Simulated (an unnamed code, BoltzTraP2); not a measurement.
Consider LuAs (invented, zincblende type), space group F-43m.

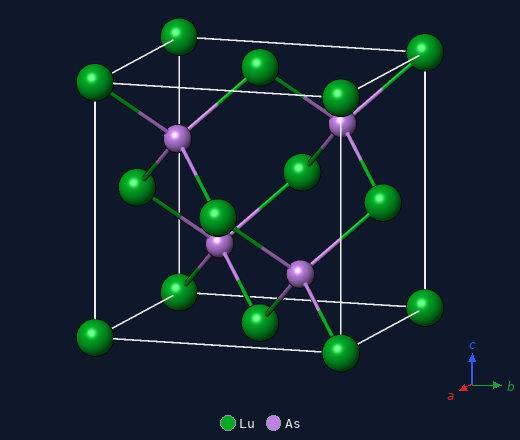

The structure (lutetium green, arsenic purple). Bonds to atoms that aren't drawn are left out. Some periodic images of atoms are drawn too.

Symmetry: F-43m, No. 216, cubic system. Conventional cell: a = 6.194 Å, b = 6.194 Å, c = 6.194 Å, α = 90.00°, β = 90.00°, γ = 90.00°. Lu has 4 As at 2.68 Å nearest. Nearest to As lie 4 Lu at 2.68 Å. Farther neighbours are not listed.

```
Lu As
1.0
     0.00000    3.09719    3.09719
     3.09719    0.00000    3.09719
     3.09719    3.09719    0.00000
Lu As
1 1
Direct
  0.00000 0.00000 0.00000
  0.75000 0.75000 0.75000
```

Level of theory: DFT LDA, scalar-relativistic, plane waves, PAW, in the unnamed code. Settings: cutoff 420 eV, 8×8×8 k-mesh, fixed occupations. The continuum model cannot tell whether a carrier traps itself on a few atoms, as holes do in many halides and oxides. Semilocal functionals usually give gaps that are too small, and light masses that are too light along with them. Spin–orbit coupling is left out, which can shift and split bands of the heavier elements.

No LO-TO term; unit eigenvectors of the mass-weighted matrix.

Question: Give the vibrational modes at Γ at this level of theory.

2 atoms give 6 modes, of which three are translations at zero and 3 are optical. In the optical mode the centre of mass rests, so As takes the share M(Lu)/(M(As) + M(Lu)) = 70 % of the kinetic energy. The highest mode in this list at Γ lies at 195.7 cm⁻¹.

The modes at Γ (shares of kinetic energy by element, %):

| mode | frequency (cm⁻¹) | symmetry | Lu % | As % |
| --- | --- | --- | --- | --- |
| 1 | 0.0 | T2 | 70 | 30 |
| 2 | 0.0 | T2 | 70 | 30 |
| 3 | 0.0 | T2 | 70 | 30 |
| 4 | 195.7 | T2 | 30 | 70 |
| 5 | 195.7 | T2 | 30 | 70 |
| 6 | 195.7 | T2 | 30 | 70 |

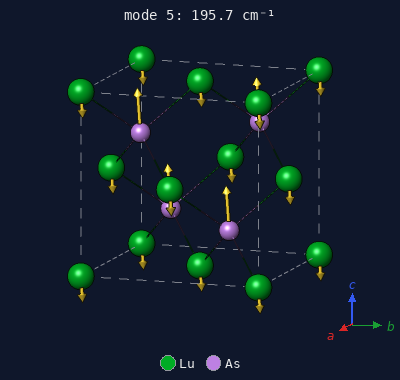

Displacement patterns of mode 5 at Γ; arrows are exaggerated.

Measured cost of this study's runs, whether or not they are used above (LuAs, 2 atoms), all on 2 threads of Arm Neoverse V2, shared host:

| program | run | level | k-mesh | cutoff | dense mesh | runs | wall time |
| --- | --- | --- | --- | --- | --- | --- | --- |
| unnamed code | SCF | LDA | 4×4×4 | 420 eV | – | 1 | 1.4 s |
| unnamed code | cell relaxation | LDA | 6×6×6 to 8×8×8 | 420 eV | – | 3 | 6.1 to 17 s each |
| unnamed code | SCF, dense-mesh levels and bands, from a saved state | LDA | 8×8×8 | 420 eV | 18×18×18 | 1 | 16 s |
| unnamed code | SCF and states at listed k-points, from a saved state | LDA | 8×8×8 | 420 eV | – | 1 | 9.5 s |
| BoltzTraP2 | BoltzTraP2 interpolation and integration | LDA | – | – | 18×18×18 | 1 | 4.3 s |
| unnamed code | SCF and states at listed k-points | LDA | 6×6×6 | 420 eV | – | 4 | 2.5 to 4.1 s each |
| unnamed code | relaxation of atoms and states at listed k-points | LDA | 6×6×6 | 420 eV | – | 2 | 15 to 16 s each |
| unnamed code | DFPT phonons | LDA | 8×8×8 | 420 eV | – | 1 | 72 s |
| unnamed code | SCF | PBE, spin-orbit | 8×8×8 | 420 eV | – | 1 | 18 s |
| unnamed code | SCF, dense-mesh levels and bands, from a saved state | PBE, spin-orbit | 8×8×8 | 420 eV | 16×16×16 | 1 | 81 s |
| unnamed code | SCF and states at listed k-points, from a saved state | PBE, spin-orbit | 8×8×8 | 420 eV | – | 3 | 20 to 78 s each |
| BoltzTraP2 | BoltzTraP2 interpolation and integration | PBE, spin-orbit | – | – | 16×16×16 | 1 | 5.3 s |
| unnamed code | SCF | – | 8×8×8 | 500 eV | – | 1 | 7.4 s |
| unnamed code | SCF, dense-mesh levels and bands, from a saved state | – | 8×8×8 | 500 eV | 16×16×16 | 1 | 26 s |
| unnamed code | SCF and states at listed k-points, from a saved state | – | 8×8×8 | 500 eV | – | 1 | 19 s |
| BoltzTraP2 | BoltzTraP2 interpolation and integration | – | – | – | 16×16×16 | 1 | 4.2 s |

[Launcher and loader lines and one remark on files are left out of these logs.]

[Logs are printed without paths, hosts, clocks, repeated set-up lines and the standing remarks that a program may print on its own settings, such as how far it seeks lower states.]

[Hosts, paths, dates, database ids (printed as entryN), source tags and the programs' standing remarks are cut or masked in the printed files.]
